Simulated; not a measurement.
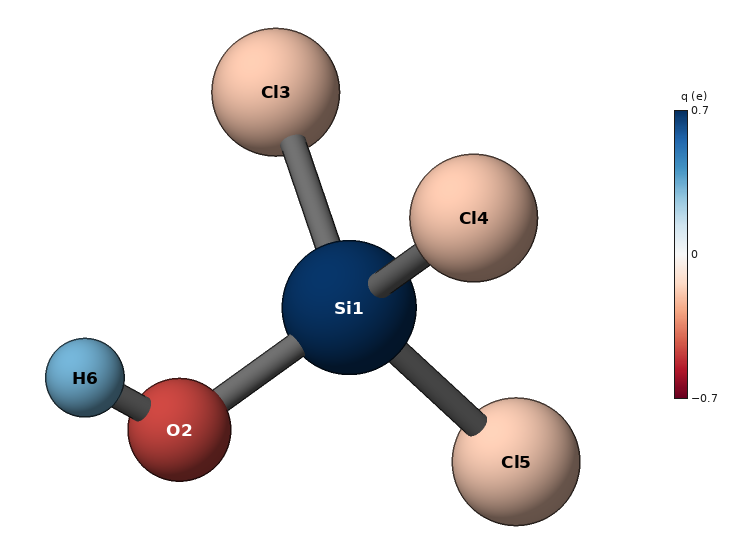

Atoms are coloured by their Mulliken charges. The computed structure is the end point of a PBE0-D4/def2-TZVP optimisation. Method: RKS PBE0-D4/def2-TZVP.

Give the Mulliken charges atom by atom.

| atom | value (e) |
| --- | --- |
| Si1 | 0.69 |
| O2 | −0.47 |
| Cl3 | −0.19 |
| Cl4 | −0.19 |
| Cl5 | −0.18 |
| H6 | 0.34 |

Mulliken values depend strongly on the basis set and can even reverse the polarity of a bond.

Timing: the PBE0-D4/def2-TZVP relaxation behind this (6 atoms in its input) took 22 s of wall time on 8 threads of Intel Xeon at 2.5 GHz. The host was shared, and the program was a development build.
